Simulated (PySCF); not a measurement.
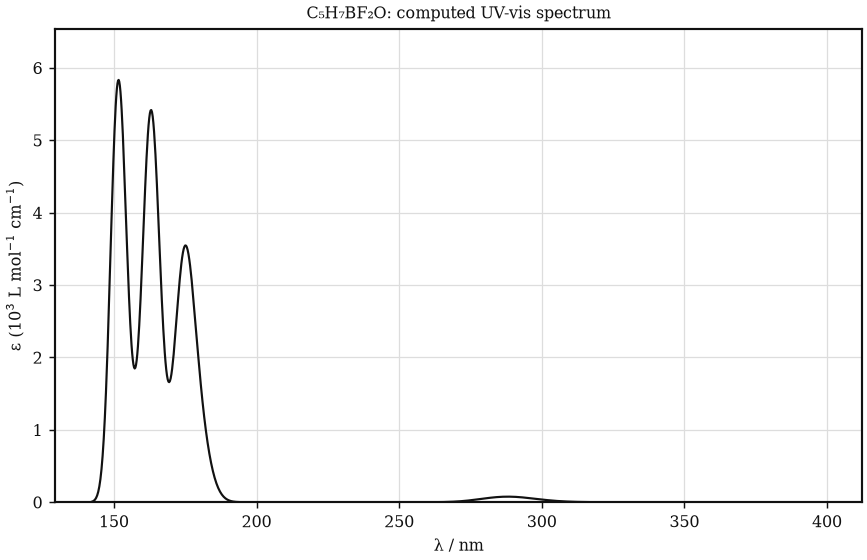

Computed absorption of C₅H₇BF₂O, SMILES O=C1CCC[C@H]1B(F)F. Vertical TDDFT excitations, CAM-B3LYP/def2-SVPD in PySCF 2.14.0, at a GFN2-xTB geometry (no frequency check), gas phase. Only the first 8 singlet excitations are included; each is broadened by a Gaussian of 1/e half-width 0.20 eV.

Q: Does any vertical transition fall in the visible?

A: No singlet lies below 3.1 eV (beyond 400 nm), so at this level no vertical transition falls in the visible.

Q: Which of the computed transitions is the brightest, and what character does the calculation give it?

A: S4 at 7.60 eV (163 nm), f = 0.066, mainly HOMO−1 → LUMO (88 %).

Q: Where is the lowest singlet, and is it bright?

A: S1 lies at 4.30 eV (288 nm) with f = 0.001, mainly HOMO → LUMO (89 %); it is dark or nearly so.

Caveats: the tight-binding geometry is rougher than a DFT one and adds to the error; one conformer of a flexible molecule; core orbitals are frozen in the response.

Run time: the TDDFT CAM-B3LYP/def2-SVPD run behind this (16 atoms in its input) took 67 s on one thread of Arm Neoverse V1, with a peak memory of 1.1 GiB. The host was shared with other jobs, which can slow a run.
